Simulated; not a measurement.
Run report: YbZn, single-point calculation

- system: YbZn (Pm-3m, 2 atoms in the cell)
- method: DFT PBE, spin-orbit coupling, plane waves, PAW

It belongs to a series of runs on one base structure; here: spin-orbit coupling: topological invariants.

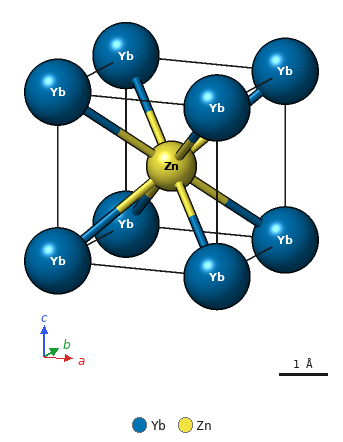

**Figure 1.** The input geometry (ball-and-stick view of the cell of the calculation, seen slightly off an axis). An atom can appear more than once, as a periodic image.

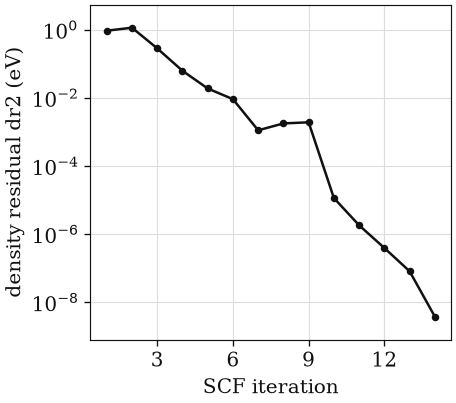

**Figure 2.** Convergence of the self-consistent field: density residual dr2 against the SCF iteration. The residual falls almost steadily, with no more than small rises.

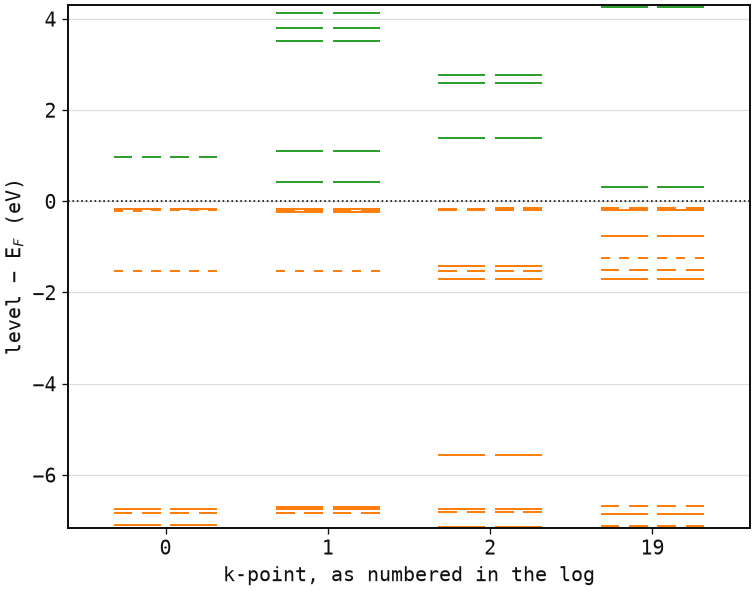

**Figure 3.** Kohn–Sham levels near the Fermi level (dotted) at the few k-points that the log prints; levels within 0.02 eV of each other stand side by side. The system is metallic on the full mesh.

The input and output of the run follow.

Input file:
```yaml
crystal:
  lattice:
    - [3.6289993118, 0.0, 0.0]
    - [0.0, 3.6289993118, 0.0]
    - [0.0, 0.0, 3.6289993118]
  atoms:
    - { symbol: Yb, position: [0.0, 0.0, 0.0] }
    - { symbol: Zn, position: [0.5, 0.5, 0.5] }
basis:
  ecutwfc: 420
  ecutrho_ratio: 4
kpoints:
  mp_grid: { grid: [6, 6, 6] }
hamiltonian:
  xc: pbe
scf:
  occupations: { method: gaussian, width: 0.05 }
output:
  forces: true
  stress: true
  eigenvalues: true
  populations: true
  hubbard: { sites: [{ species: Yb, l: f }] }
  topological_invariants: true
magnetization:
  noncollinear: true
  spin_orbit: true
```

Launch command:
```bash
dft run input.yaml --threads 4 --pin off --max-ram 9216MiB --backend cpu --events-out ev --progress --plain --runs-dir out
```

Log:
```
Yb: projections on atomic orbitals take those of the free atom [Kr 4d10] 4f14 5s2 5p6 5d0 6s2, of charge +0.00 (hamiltonian.pseudopotentials.projection_atoms); the dataset's partial waves leave at most 1.3e-4 of an orbital's norm unspanned inside its sphere
band count auto-derived: 54 (N_el = 36.0; filled up to band 36; 44 without output.topological_invariants, output.pair_interaction, output.eigenstates.de_dk, output.active_space.bands or, under a hybrid functional, output.transmission)
Engine: dft, x86_64-unknown-linux-gnu
Pseudopotentials: kind: paw_fr
Pseudopotential: Yb, paw_fr, valence charge 24, recommended cutoff 420 eV (normal), Yb.paw#standard-fr
Pseudopotential: Zn, paw_fr, valence charge 12, recommended cutoff 420 eV (normal), Zn.paw#standard-fr
Functional definition: PBE
  parameter kappa = 0.804
  parameter beta = 0.06672455060314922
  exchange = pbe_x(kappa = kappa, mu = beta*pi^2/3)
  correlation = pbe_c(beta = beta)
non-collinear run that drives no moment, with spin-orbit: no starting moment large enough to seed its density (crystal.atoms[].spin), no starting occupations that ask for one, no magnetisation constraint and no magnetic field, so the semilocal B_xc is pinned to zero
Crystal: 2 atoms, lattice volume = 47.793 Å³
Basis set: ecut = 420 eV, 925 PW (Γ), exchange–correlation on 50×50×50 points (8 copies of the dense FFT grid, shifted against one another)
Bands: 54, of which v1, the nominal top of the filled ones, is band 36 counted from 1 (35 counted from 0)
Symmetry: 48 space group operations + 48 with time reversal
Magnetic group: BNS 221.93 (UNI 1595), of the structure as read, at distance tolerance 3.6e-5 Å
k-points: 20 of 216
Projection manifold: j_resolved (fully-relativistic pseudo-atomic orbitals)
Non-local potential: Yb, projectors of the file, l = 0: 3, l = 1: 4, l = 2: 4, l = 3: 6
Non-local potential: Zn, projectors of the file, l = 0: 2, l = 1: 4, l = 2: 6, l = 3: 2
PAW form: soft (Blöchl's): semilocal exchange-correlation on the pseudo side does not see the compensation charge
PAW one-centre angular grid: Yb, 590 points (default); XC on 64 Gauss nodes
PAW one-centre angular grid: Zn, 590 points (default); XC on 64 Gauss nodes
Initial density: superposition of atomic densities (chi_scale 0.1, normalization cell)
Initial wavefunctions: pseudopotential atomic-orbital guess
Functional: x = pbe(κ = 0.804, μ = 0.2195149727645171), c = pbe(β = 0.06672455060314922)
SCF iter   1: F=—  HF=-17130.908257 eV  |F-HF|=—  |Δ(HF+E_count)|=         —  Δρ=4.84e-2  dr2=9.25e-1  dr2_m=0.00e0 (ungated)  ethr=3.10e-3  |M|=0.00e0 ∫|m|=0.00e0 μB  |m|>n=0.0e0 m-floor=0.0e0 τ_xc=0.0e0  β_m=0.30  ⟨swp⟩=7.2  Hψ=2941  notcnv=0  defer=66
preconditioner: auto → Resta (q_TF=auto, 2.602 Å⁻¹)  ε∞=7.4  [insulator: Δε(μ)=0.063 eV  Ē_g=12.337 eV  σ=0.050 eV  W_gap=0.62  n_scr=18 (ndim 8)  ℏωp=31.3 eV  f_vac=0.000  D(μ)=4.55/eV (n_scr^D=56)  ε∞_Penn≈7.4]
spin=Noncollinear: Resta preconditioning applied to the charge; magnetization (m_x, m_y, m_z) channels mix plain (no charge-response kernel on spin).
SCF iter   2: F=—  HF=-17130.934400 eV  |F-HF|=—  |Δ(HF+E_count)|=   2.61e-2  Δρ=5.10e-2  dr2=1.13e0  dr2_m=0.00e0 (ungated)  ethr=2.57e-3  |M|=0.00e0 ∫|m|=0.00e0 μB  |m|>n=0.0e0 m-floor=0.0e0 τ_xc=0.0e0  β_m=0.23  ⟨swp⟩=2.9  Hψ=1011  notcnv=0  defer=212
preconditioner: auto → Kerker (q_TF=auto, 2.602 Å⁻¹)  [metal: Δε(μ)=0.044 eV  Ē_g=12.861 eV  σ=0.050 eV  W_gap=0.41  n_scr=18 (ndim 8)  ℏωp=31.3 eV  f_vac=0.000  D(μ)=1.37/eV (n_scr^D=6)]
spin=Noncollinear: Kerker preconditioning applied to the charge; magnetization (m_x, m_y, m_z) channels mix plain (no charge-response kernel on spin).
SCF iter   3: F=—  HF=-17130.774015 eV  |F-HF|=—  |Δ(HF+E_count)|=   1.60e-1  Δρ=2.46e-2  dr2=2.80e-1  dr2_m=0.00e0 (ungated)  ethr=2.57e-3  |M|=0.00e0 ∫|m|=0.00e0 μB  |m|>n=0.0e0 m-floor=0.0e0 τ_xc=0.0e0  β_m=0.24  ⟨swp⟩=2.8  Hψ=857  notcnv=0  defer=190
SCF iter   4: F=—  HF=-17130.745592 eV  |F-HF|=—  |Δ(HF+E_count)|=   2.84e-2  Δρ=1.06e-2  dr2=6.15e-2  dr2_m=0.00e0 (ungated)  ethr=7.78e-4  |M|=0.00e0 ∫|m|=0.00e0 μB  |m|>n=0.0e0 m-floor=0.0e0 τ_xc=0.0e0  β_m=0.29  ⟨swp⟩=1.4  Hψ=460  notcnv=0  defer=212
SCF iter   5: F=—  HF=-17130.735194 eV  |F-HF|=—  |Δ(HF+E_count)|=   1.04e-2  Δρ=6.54e-3  dr2=1.86e-2  dr2_m=0.00e0 (ungated)  ethr=1.71e-4  |M|=0.00e0 ∫|m|=0.00e0 μB  |m|>n=0.0e0 m-floor=0.0e0 τ_xc=0.0e0  β_m=0.49  ⟨swp⟩=3.2  Hψ=973  notcnv=0  defer=218
SCF iter   6: F=—  HF=-17130.735488 eV  |F-HF|=—  |Δ(HF+E_count)|=   2.93e-4  Δρ=5.01e-3  dr2=9.02e-3  dr2_m=0.00e0 (ungated)  ethr=5.18e-5  |M|=0.00e0 ∫|m|=0.00e0 μB  |m|>n=0.0e0 m-floor=0.0e0 τ_xc=0.0e0  β_m=0.75  ⟨swp⟩=2.2  Hψ=785  notcnv=0  defer=218
SCF iter   7: F=—  HF=-17130.735545 eV  |F-HF|=—  |Δ(HF+E_count)|=   5.77e-5  Δρ=1.48e-3  dr2=1.10e-3  dr2_m=0.00e0 (ungated)  ethr=2.51e-5  |M|=0.00e0 ∫|m|=0.00e0 μB  |m|>n=0.0e0 m-floor=0.0e0 τ_xc=0.0e0  β_m=0.78  ⟨swp⟩=1.4  Hψ=440  notcnv=0  defer=218
SCF iter   8: F=—  HF=-17130.735623 eV  |F-HF|=—  |Δ(HF+E_count)|=   7.78e-5  Δρ=1.94e-3  dr2=1.75e-3  dr2_m=0.00e0 (ungated)  ethr=3.05e-6  |M|=0.00e0 ∫|m|=0.00e0 μB  |m|>n=0.0e0 m-floor=0.0e0 τ_xc=0.0e0  β_m=0.79  ⟨swp⟩=1.4  Hψ=447  notcnv=0  defer=218
SCF iter   9: F=—  HF=-17130.735661 eV  |F-HF|=—  |Δ(HF+E_count)|=   3.81e-5  Δρ=2.03e-3  dr2=1.89e-3  dr2_m=0.00e0 (ungated)  ethr=3.05e-6  |M|=0.00e0 ∫|m|=0.00e0 μB  |m|>n=0.0e0 m-floor=0.0e0 τ_xc=0.0e0  β_m=0.41  ⟨swp⟩=1.0  Hψ=431  notcnv=0  defer=218
SCF iter  10: F=—  HF=-17130.735532 eV  |F-HF|=—  |Δ(HF+E_count)|=   1.29e-4  Δρ=1.83e-4  dr2=1.13e-5  dr2_m=0.00e0 (ungated)  ethr=3.05e-6  |M|=0.00e0 ∫|m|=0.00e0 μB  |m|>n=0.0e0 m-floor=0.0e0 τ_xc=0.0e0  β_m=0.31  ⟨swp⟩=1.8  Hψ=549  notcnv=0  defer=218
SCF iter  11: F=—  HF=-17130.735532 eV  |F-HF|=—  |Δ(HF+E_count)|=   7.06e-7  Δρ=6.74e-5  dr2=1.79e-6  dr2_m=0.00e0 (ungated)  ethr=3.13e-8  |M|=0.00e0 ∫|m|=0.00e0 μB  |m|>n=0.0e0 m-floor=0.0e0 τ_xc=0.0e0  β_m=0.66  ⟨swp⟩=2.4  Hψ=829  notcnv=0  defer=218
SCF iter  12: F=—  HF=-17130.735532 eV  |F-HF|=—  |Δ(HF+E_count)|=   3.88e-7  Δρ=4.05e-5  dr2=3.86e-7  dr2_m=0.00e0 (ungated)  ethr=4.98e-9  |M|=0.00e0 ∫|m|=0.00e0 μB  |m|>n=0.0e0 m-floor=0.0e0 τ_xc=0.0e0  β_m=0.83  ⟨swp⟩=2.0  Hψ=717  notcnv=0  defer=218
SCF iter  13: F=—  HF=-17130.735532 eV  |F-HF|=—  |Δ(HF+E_count)|=   1.89e-8  Δρ=1.21e-5  dr2=8.01e-8  dr2_m=0.00e0 (ungated)  ethr=2.78e-10  |M|=0.00e0 ∫|m|=0.00e0 μB  |m|>n=0.0e0 m-floor=0.0e0 τ_xc=0.0e0  β_m=0.91  ⟨swp⟩=10.9  Hψ=3629  notcnv=0
SCF iter  14: F=-17130.735532 eV  HF=-17130.735532 eV  |F-HF|=1.77e-9  |Δ(HF+E_count)|=   1.65e-8  Δρ=2.97e-6  dr2=3.74e-9  dr2_m=0.00e0 (ungated)  ethr=2.23e-10  |M|=0.00e0 ∫|m|=0.00e0 μB  |m|>n=0.0e0 m-floor=0.0e0 τ_xc=0.0e0  ⟨swp⟩=5.4  Hψ=1957  notcnv=0
Converged-ψ floor refinement (derivative, response, wavefunction or occupation consumer): ⟨swp⟩=5.9  Hψ=4458  notcnv=0
SCF 1 converged in 14 iterations: F = -17130.735532 eV  dr2 = 3.74e-9
  greatest PAW one-centre occupation: 0.997 electrons in one spin orbital (limit 2), on the Yb atom at site 0 (counted from 0), in its partial waves of l = 0
NSCF: frozen V_eff on 10 k-points
SCF converged after 14 iterations
Magnetization: |M| = 0.0000 μB,  M = (+0.0000, +0.0000, +0.0000) μB
Absolute magnetization: 0.0000 μB (∫|m|)
  site 0: m = (+0.0000, +0.0000, +0.0000) μB, |m| = 0.0000 μB  (R = 1.30 Å)
  site 1: m = (+0.0000, +0.0000, +0.0000) μB, |m| = 0.0000 μB  (R = 1.30 Å)
Free energy (F): -17130.735532 eV
Harris-Foulkes:  -17130.735532 eV  (|F-HF|=1.77e-9)
Internal energy: -17130.733425 eV  (E = F + TS)
E sigma→0 (E₀):  -17130.734479 eV
Entropy (-TS):   -0.002107 eV (-1.053 meV/atom)
Fermi energy:    11.356901 eV
--- Per-component energies (eV) ---
  E_band       = 67.230459
  E_kinetic    = 488.114951
  E_local      = -7568.822628  (includes V_loc(G=0)·N_el)
  E_nonlocal   = 1149.451377
  E_hartree    = 3260.399991
  E_xc         = -302.319913
  E_vxc        = -257.558559  (∫ρ·V_xc dr)
  E_paw        = -9188.171790  (= ΣΔE_a)
  E_vpaw       = -264.759618  (= ΣTr[D̂ρ^β])
  E_aug_tail   = -0.000345  (compensation charges beyond the density's cutoff)
  E_ewald      = -4969.385068
  E_smearing   = -0.002107  (= −TS)
  E_closure    = 0.000000  (closes the sum)
  Σ components = -17130.735532   (vs F -17130.735532, Δ=0.00e0)
--- Forces (eV/Å), atoms counted from 1 ---
  atom   1  Yb     0.00000000     0.00000000    -0.00000000
  atom   2  Zn     0.00000000    -0.00000000    -0.00000000
  max |Σ_I F_I| component: 3.39e-29 eV/Å
--- Stress (GPa, compression-positive) ---
       -2.036570       0.000000       0.000000
        0.000000      -2.036570       0.000000
        0.000000       0.000000      -2.036570
  P = ⅓ Tr σ = -2.0366 GPa (-20.366 kbar)
--- Band table (eV; the first three rows and the last of 20) ---
  k-point 0: bands = ["-40.3808", "-40.3808", "-17.1407", "-17.1407", "-10.9055", "-10.9055", "-10.9055", "-10.9055", "4.1708", "4.1708", "4.1708", "4.1708", "4.2535", "4.2535", "4.5264", "4.5264", "4.5264", "4.5264", "4.6117", "4.6117", "9.8265", "9.8265", "9.8265", "9.8265", "9.8327", "9.8327", "11.1450", "11.1450", "11.1583", "11.1583", "11.1583", "11.1583", "11.1818", "11.1818", "12.3301", "12.3301", "12.3301", "12.3301", "15.6897", "15.6897", "16.2497", "16.2497", "16.2497", "16.2497", "17.0156", "17.0156", "17.0156", "17.0156", "17.2975", "17.2975", "19.0208", "19.0208", "23.7660", "23.7660"]
  k-point 1: bands = ["-40.3790", "-40.3790", "-17.1500", "-17.1500", "-10.9536", "-10.9536", "-10.8992", "-10.8992", "4.1771", "4.1771", "4.1905", "4.1905", "4.5277", "4.5277", "4.5303", "4.5303", "4.6075", "4.6075", "4.6591", "4.6591", "9.8233", "9.8233", "9.8296", "9.8296", "9.8336", "9.8336", "11.1262", "11.1262", "11.1602", "11.1602", "11.1606", "11.1606", "11.1831", "11.1831", "11.7749", "11.7749", "12.4611", "12.4611", "14.8816", "14.8816", "15.1462", "15.1462", "15.4963", "15.4963", "17.1497", "17.1497", "18.1749", "18.1749", "18.5085", "18.5085", "20.4301", "20.4301", "22.0048", "22.0048"]
  k-point 2: bands = ["-40.3753", "-40.3753", "-17.1688", "-17.1688", "-11.0466", "-11.0466", "-10.8864", "-10.8864", "4.1891", "4.1891", "4.2195", "4.2195", "4.5370", "4.5370", "4.5527", "4.5527", "4.6011", "4.6011", "5.7865", "5.7865", "9.6449", "9.6449", "9.8343", "9.8343", "9.8378", "9.8378", "9.9282", "9.9282", "11.1588", "11.1588", "11.1699", "11.1699", "11.1905", "11.1905", "11.1992", "11.1992", "12.7553", "12.7553", "13.9614", "13.9614", "14.1164", "14.1164", "16.5791", "16.5791", "17.2467", "17.2467", "19.8955", "19.8955", "20.1751", "20.1751", "20.3006", "20.3006", "21.3155", "21.3155"]
  k-point 19: bands = ["-40.3590", "-40.3590", "-17.2413", "-17.2413", "-11.1169", "-11.1169", "-11.1169", "-11.1169", "4.2260", "4.2260", "4.2260", "4.2260", "4.4899", "4.4899", "4.6682", "4.6682", "4.6682", "4.6682", "9.6495", "9.6495", "9.8415", "9.8415", "9.8415", "9.8415", "10.1169", "10.1169", "10.1219", "10.1219", "10.1219", "10.1219", "10.5890", "10.5890", "11.1577", "11.1577", "11.2000", "11.2000", "11.2000", "11.2000", "11.6654", "11.6654", "15.6107", "15.6107", "16.7538", "16.7538", "16.7538", "16.7538", "18.8077", "18.8077", "18.8077", "18.8077", "19.3036", "19.3036", "22.1355", "22.1355"]
--- Löwdin populations: 2 sites ---
  site symbol       q [e]
     0     Yb     24.8709
     1     Zn     10.8628
  spilling = 0.007397 (of n_electrons = 36.000000)
--- Occupation matrices: 1 shell (Löwdin-built; ε = 2.00e-2, provisional) ---
  Yb0 f_4F: site group Oh (m-3m)
  Yb0 f_4F spinor Tr n = 13.7069  λ = 0.949 0.949 0.949 0.949 0.967 0.967 0.992 0.992 0.998 0.998 0.999 0.999 0.999 0.999  [6× z(x2-y2) 0.21 (T2u 0.64) G3/2u(0.67) | 8× z3 0.20 (T1u 0.61) G3/2u(0.50)]
  Tr n, λ and their labels are of the run-group-symmetrised matrices; stabiliser: 96 of 96 elements of G0×{1,Θ} (closed), max defect 8.2e-15 at τ = 4.2e-3
--- Topological invariants of the lowest 36 bands, as many as the electrons (of this functional, at the state reached) ---
  no Z2 indices: the filled and the empty bands touch
  bands 36 and 37 are not found separated in these cells of the mesh, within one of each symmetry-equivalent set of those that the search began with, neighbours on one line: 3
    smallest gap kept 0 eV, known to 2.8e-4 eV, at k = (0.0000, 0.0000, 0.0000) in reciprocal vectors, cells: 1
    smallest gap kept 0 eV, known to 2.8e-4 eV, at k = (0.5000, 0.5000, 0.5000) in reciprocal vectors, cells: 2
  smallest direct gap kept (no minimum is searched for): 0 eV, known to 2.8e-4 eV, at k = (0.0000, 0.0000, 0.0000) in reciprocal vectors
  plane       ν
  k1 = 0      –   in a cell that reaches it, or an image of one, bands 36 and 37 touch: smallest gap kept 0 eV, known to 2.8e-4 eV, at k = (0.0000, 0.0000, 0.0000) in reciprocal vectors
  k1 = 1/2    –   in a cell that reaches it, or an image of one, bands 36 and 37 touch: smallest gap kept 0 eV, known to 2.8e-4 eV, at k = (0.5000, 0.5000, 0.5000) in reciprocal vectors
  k2 = 0      –   in a cell that reaches it, or an image of one, bands 36 and 37 touch: smallest gap kept 0 eV, known to 2.8e-4 eV, at k = (0.0000, 0.0000, 0.0000) in reciprocal vectors
  k2 = 1/2    –   in a cell that reaches it, or an image of one, bands 36 and 37 touch: smallest gap kept 0 eV, known to 2.8e-4 eV, at k = (0.5000, 0.5000, 0.5000) in reciprocal vectors
  k3 = 0      –   in a cell that reaches it, or an image of one, bands 36 and 37 touch: smallest gap kept 0 eV, known to 2.8e-4 eV, at k = (0.0000, 0.0000, 0.0000) in reciprocal vectors
  k3 = 1/2    –   in a cell that reaches it, or an image of one, bands 36 and 37 touch: smallest gap kept 0 eV, known to 2.8e-4 eV, at k = (0.5000, 0.5000, 0.5000) in reciprocal vectors
```

Summary:

```csv
quantity,value
outcome,converged
space group (tolerance 0.01 Å),Pm-3m (221)
electrons treated,36
free energy,−17130.7355 eV
Fermi energy,11.357 eV
gap on the k-point mesh,none (metallic)
net moment of the cell,0.00 μB
integrated absolute moment,0.00 μB
pressure,−2.04 GPa
largest force (length of the vector),under 0.001 eV/Å
hardware,"4 threads of AMD EPYC (Zen 3), 16 GiB of memory available, shared host"
wall time,19 s (CPU time 69 s)
peak memory,0.93 GiB
```
